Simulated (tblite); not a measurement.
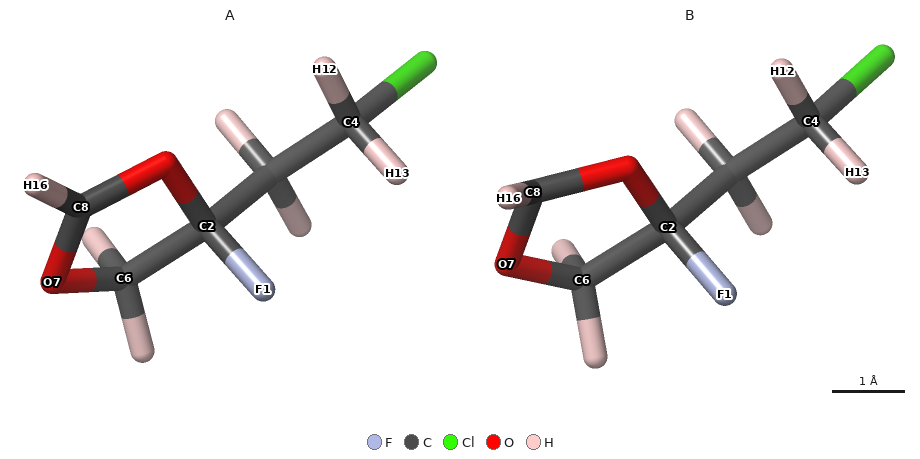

Two geometries of C5H7ClFO2 (multiplicity 2), drawn at one scale. One is the start of a relaxation, the other its converged end. Style: stick. Shown from a free direction.

The calculation used GFN2-xTB geometry optimisation, gas phase (tblite 0.8.0). 

**Which geometry has the lower energy?**

Structure B is the relaxed one. The largest moves after the best rigid fit, 0.29 Å, are those of O and H atoms. By element the largest moves are H 0.29 Å, O 0.29 Å, C 0.25 Å, Cl 0.11 Å, F 0.09 Å. Some distances before and after: C–O 1.414 → 1.384 Å, C–O 1.431 → 1.406 Å, C–F 1.373 → 1.397 Å, C–C 1.519 → 1.542 Å. Bond angles that change, for instance: O–C–O 120.2° → 111.4°, C–O–C 100.7° → 109.0°, C–O–C 100.8° → 108.1°. The energy falls by 31.0 kJ/mol in 57 geometry steps. Cost: 0.31 s on 1 thread of Arm Neoverse V2 (shared host).
